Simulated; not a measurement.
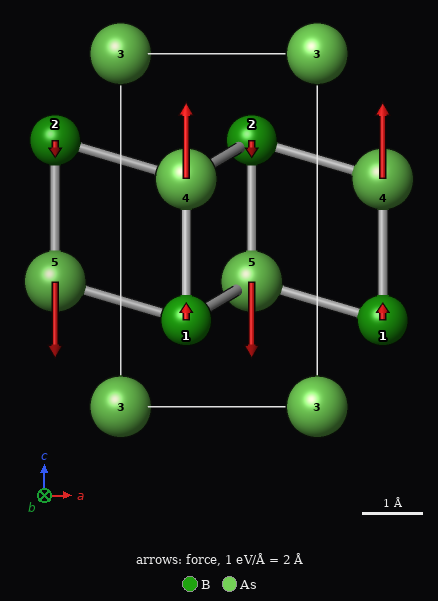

Starting geometry of solid B2As3 (built on the A-type sesquioxide_164 type) (coarse preliminary run) with the computed forces as red arrows. A ball-and-stick model of the cell of the calculation, seen along the b axis.

Case: A-type sesquioxide type (P-3m1, No. 164).

Computed with DFT r2SCAN, scalar-relativistic, plane waves, PAW.

The input:
```yaml
crystal:
  lattice:
    - [3.7955620913, 0.0, 0.0]
    - [-1.8977810457, 3.2870531927, 0.0]
    - [0.0, 0.0, 5.9052780761]
  atoms:
    - { symbol: B, position: [0.3333333333, 0.6666666667, 0.245] }
    - { symbol: B, position: [0.6666666667, 0.3333333333, 0.755] }
    - { symbol: As, position: [0.0, 0.0, 0.0] }
    - { symbol: As, position: [0.3333333333, 0.6666666667, 0.645] }
    - { symbol: As, position: [0.6666666667, 0.3333333333, 0.355] }
basis:
  ecutwfc: 500
kpoints:
  mp_grid: { grid: [6, 6, 4] }
hamiltonian:
  xc: r2scan
scf:
  occupations: { method: gaussian, width: 0.1 }
  lower_state_search: "off"
output:
  forces: true
  stress: true
  eigenvalues: true
relax:
  adjacent_minimum: "off"
  f_tol: 0.04
  max_steps: 70
  cell: { stress_tol: 0.4 }
```

Launched with:
```bash
dft run input.yaml --threads 1 --pin off --max-ram 2560MiB --backend cpu --events-out ev --progress --plain --runs-dir out
```

**Is this structure relaxed? If not, where do the atoms go?**

It isn't relaxed: the largest force vector, on As atoms, is 0.65 eV/Å. The final displacements follow the starting forces only in part (cosine between the two patterns 0.56). The energy falls by 2.719 eV per cell of the calculation in 11 accepted moves (13 points after the start). Largest force component: 0.65 eV/Å at the start, 0.038 eV/Å at the end. The pressure goes from −0.48 to −0.13 GPa. At 2 points the geometry stayed and the basis and grid were re-selected for the new cell (energy shift of 34.6 meV per cell of the calculation at most each time). The largest moves relative to the cell, 0.34 Å, are those of As4 and As5. As4 goes along +c. Largest moves by element: As 0.34 Å, B 0.32 Å. The volume changes by +2.4 %, with a = b 3.796 → 3.316 Å (−12.6 %), c 5.905 → 7.925 Å (+34.2 %). Near-neighbour distances that change, for instance: B1–As4 2.362 → 3.823 Å, As4–As5 2.781 → 3.537 Å, As3–As3 3.796 → 3.316 Å, B1–As5 2.286 → 2.094 Å. Near contacts open: B1–As4 (2.36 → 3.82 Å), B2–As5 (2.36 → 3.82 Å). Bond angles that change, for instance: B1–As5–B1 112.3° → 104.7°, As5–B1–As5 112.3° → 104.7°. The space group stays P-3m1 (No. 164).

Timing: the r2SCAN cell relaxation behind this (5 atoms in its input) needed 2 min of wall time on one thread of Arm Neoverse V2, with a peak memory of 0.56 GiB. The host was shared with other jobs. The program was a development build.
